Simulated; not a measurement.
# Run report: C$_{2}$H$_{7}$GaO, single-point calculation

- system: C$_{2}$H$_{7}$GaO, multiplicity 4, SMILES [CH3][GaH][CH2]O
- method: UKS RPBE/ANO-RCC-VTZP

The geometry comes from this level: PBE0-D4/def2-TZVP.

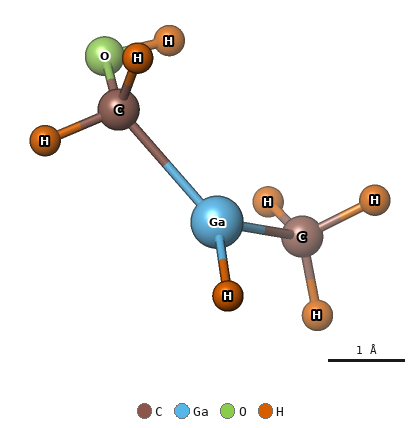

Figure 1. The structure as given in the input (ball-and-stick view, seen at a tilt). Sticks mark near contacts.

### Input file
```yaml
crystal:
  periodic: [false, false, false]
  atoms:
    - {symbol: C, position_ang: [-1.115741, 1.387843, -0.105134]}
    - {symbol: Ga, position_ang: [0.384286, 0.332384, -0.827520]}
    - {symbol: C, position_ang: [0.948354, -1.317376, 0.135987]}
    - {symbol: O, position_ang: [0.074836, -1.747937, 1.173796]}
    - {symbol: H, position_ang: [-1.780736, 0.782771, 0.514428]}
    - {symbol: H, position_ang: [-0.726838, 2.202829, 0.514594]}
    - {symbol: H, position_ang: [-1.701253, 1.845547, -0.904740]}
    - {symbol: H, position_ang: [1.160333, 0.795742, -2.119309]}
    - {symbol: H, position_ang: [1.980522, -1.207560, 0.504881]}
    - {symbol: H, position_ang: [0.991360, -2.137487, -0.588294]}
    - {symbol: H, position_ang: [-0.149825, -0.993756, 1.721710]}
basis:
  gaussian: {orbitals: ANO-RCC-VTZP, point_charges: [{charge: -1.00, position_ang: [4.595, -0.313, 0.891]}]}
magnetization: {spin_polarized: true, initial_magnetization: 3}
hamiltonian: {xc: {name: RPBE}, pseudopotentials: {relativity: none}}
```

Machine: 4 threads of Arm Neoverse N1, 23 GiB of memory available, shared host.

Launch command:
```bash
dft run in.yaml --threads 4 --pin off --events-out ev --progress --plain --max-ram 10444MiB
```

### Output
```
Error: a molecule whose nuclei and cores have a total charge of 58 cannot have a net charge of 0 together with 3 unpaired electrons
```

### Outcome

```json
{"quantity": "outcome", "value": "refused by the program"}
```

### Diagnosis

The input was spoiled on purpose: the charge and multiplicity don't fit the number of electrons. The program refused the input: “a molecule whose nuclei and cores have a total charge of 58 cannot have a net charge of 0 together with 3 unpaired electrons”

The run behind this (11 atoms in its input) lasted 0.05 s of wall time on 4 threads of Arm Neoverse N1. The machine was shared with other jobs. The program was a development build.
